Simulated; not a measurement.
## Run report: LaAs, single-point calculation

LaAs (F-43m, 2 atoms in the cell), set up with DFT, PBE, plane waves, PAW.

The structure was built on a prototype by a generator; it need not be a known phase.

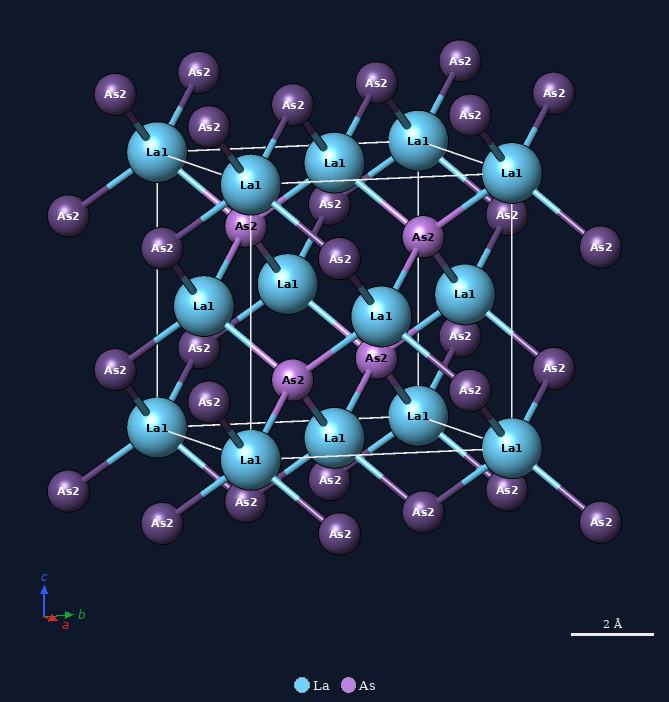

*The input geometry (ball-and-stick view of the cell 4 times as large as that of the calculation, set on its symmetry axes, seen slightly off an axis; neighbours outside the cell are drawn fainter; atoms are numbered from 1 in the order of the input).*

### Input
```yaml
crystal:
  lattice:
    - [0.0, 3.4041652813, 3.4041652813]
    - [3.4041652813, 0.0, 3.4041652813]
    - [3.4041652813, 3.4041652813, 0.0]
  atoms:
    - { symbol: La, position: [0.0, 0.0, 0.0] }
    - { symbol: As, position: [0.25, 0.25, 0.25] }
basis:
  ecutwfc: 420
  ecutrho_ratio: 4
kpoints:
  mp_grid: { grid: [10, 10, 10], kspacing: 0.3 }
hamiltonian:
  xc: pbe
scf:
  occupations: { method: gaussian, width: 0.05 }
  max_iter: 80
output:
  forces: true
  stress: true
```

Launched with:
```bash
dft run input.yaml --threads 2 --pin off --max-ram 2662MiB --backend cpu --events-out ev --progress --plain --runs-dir out
```

### The program's output
```
Error: invalid value for `kpoints.mp_grid.kspacing`: mutually exclusive with `grid` — set one or the other
```

### Outcome

```csv
quantity,value
outcome,refused by the program
space group (tolerance 0.01 Å),F-43m (216)
hardware,"2 threads of Arm Neoverse V2, 24 GiB of memory available, shared host"
```

### Diagnosis

A setting was made wrong on purpose: a mesh with a zero or a mesh and a spacing (`kpoints.mp_grid.kspacing`). The program refused the input: “invalid value for `kpoints.mp_grid.kspacing`: mutually exclusive with `grid` — set one or the other”

Run time: the run behind this (2 atoms in its input) lasted 0.06 s of wall time on 2 threads of Arm Neoverse V2. The machine was shared, so the time is rough. The program was a development build.
